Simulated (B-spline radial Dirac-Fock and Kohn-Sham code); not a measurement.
Flerovium (Z = 114). Computed with a B-spline radial atomic code: a Dirac–Hartree–Slater potential of the neutral atom, no hole, surface-current nucleus.

Before looking at the plot, say what to expect. Its caption: Internal conversion coefficients by shell for magnetic multipoles at a transition energy of 1080 keV (K and L shells).

The shells shown sum to 0.206 (M1), 0.388 (M2), 0.568 (M3), 0.856 (M4), 1.34 (M5). The largest bar is K for M1, K for M2, K for M3, K for M4, K for M5.

Here it is:

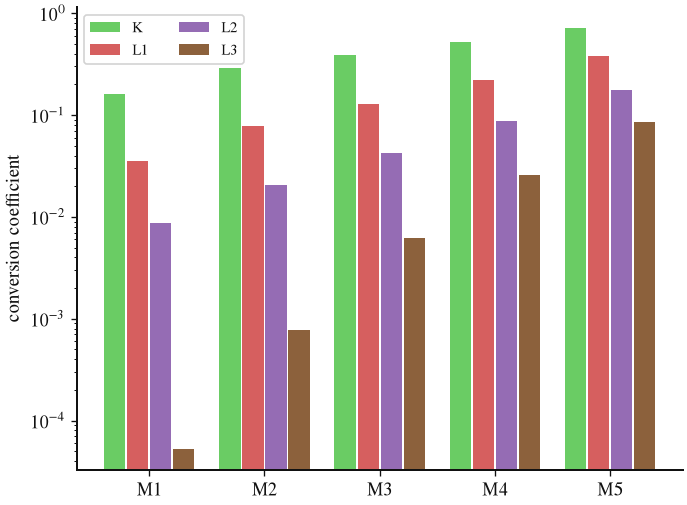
